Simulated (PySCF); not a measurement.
C4H8NPSi

```json
{"atom": "N", "x (Å)": "3.4669", "y (Å)": "-0.3572", "z (Å)": "0.4268"}
{"atom": "C", "x (Å)": "2.4439", "y (Å)": "-0.4465", "z (Å)": "-0.0781"}
{"atom": "C", "x (Å)": "1.1468", "y (Å)": "-0.5412", "z (Å)": "-0.6846"}
{"atom": "C", "x (Å)": "0.1444", "y (Å)": "-1.2381", "z (Å)": "0.2648"}
{"atom": "Si", "x (Å)": "-0.7258", "y (Å)": "0.4349", "z (Å)": "0.6065"}
{"atom": "P", "x (Å)": "-2.8852", "y (Å)": "0.4868", "z (Å)": "0.0111"}
{"atom": "C", "x (Å)": "0.4955", "y (Å)": "0.8560", "z (Å)": "-0.8094"}
{"atom": "H", "x (Å)": "1.2560", "y (Å)": "-1.0516", "z (Å)": "-1.6454"}
{"atom": "H", "x (Å)": "-0.4591", "y (Å)": "-1.9746", "z (Å)": "-0.2617"}
{"atom": "H", "x (Å)": "0.6262", "y (Å)": "-1.7401", "z (Å)": "1.1001"}
{"atom": "H", "x (Å)": "-0.3573", "y (Å)": "1.0350", "z (Å)": "1.8972"}
{"atom": "H", "x (Å)": "-3.0529", "y (Å)": "1.8197", "z (Å)": "0.3426"}
{"atom": "H", "x (Å)": "-3.3426", "y (Å)": "0.0564", "z (Å)": "1.2441"}
{"atom": "H", "x (Å)": "1.1980", "y (Å)": "1.6700", "z (Å)": "-0.6485"}
{"atom": "H", "x (Å)": "0.0406", "y (Å)": "0.9984", "z (Å)": "-1.7874"}
```

Geometry: GFN2-xTB.

Computed with PBE0/pcSseg-1, SCF density, gas phase, non-relativistic in PySCF 2.14.0.

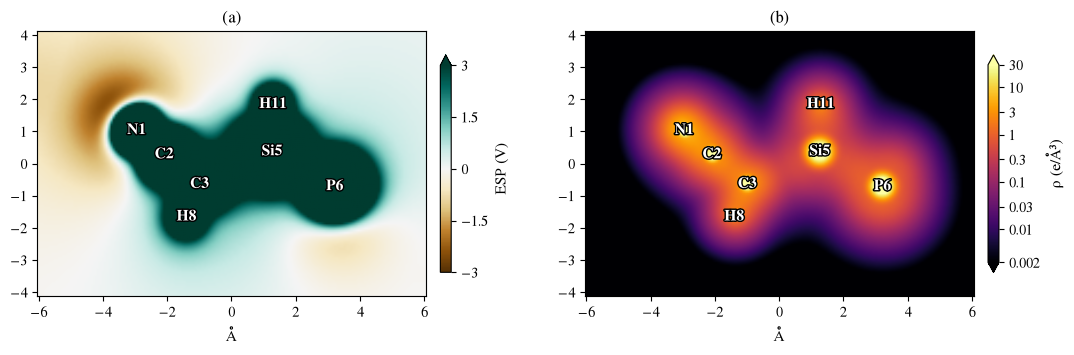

Figure 1. (a) molecular electrostatic potential; (b) total electron density on the plane of atoms C2, C3 and H8.

> What does the map show?

Atoms in the plane: N, C, Si, P and H.
C–N (1.14 Å): ρ is about 3.6 e/Å³ halfway.
C–C (1.43 Å): ρ at the midpoint is about 1.9 e/Å³.
Si–P (2.24 Å): the density is about 0.75 e/Å³ at the midpoint.
C–H (1.09 Å): the density is about 2 e/Å³ at the midpoint.
In this plane, outside the dense part of the molecule, the potential is most negative (−2.4 V) near N1.

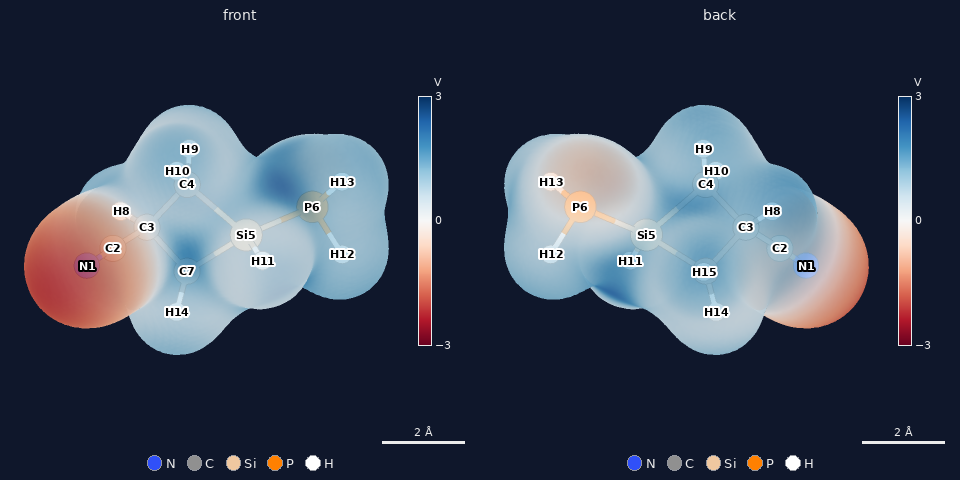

Figure 2. The electrostatic potential painted on the density surface at 0.004 e/bohr³, seen from the front and from behind; red is negative and blue positive.

> Where is the surface potential most negative and most positive?

The most negative region (about −2.2 V) lies over N1, the most positive (about +2.2 V) over Si5. N1 is a likely acceptor of a hydrogen bond.

Timing: the PBE0/pcSseg-1 NMR shielding run behind this (15 atoms in its input) took 54 s (wall time) on one thread of Arm Neoverse N1, with a peak memory of 0.77 GiB. The host was shared with other jobs.
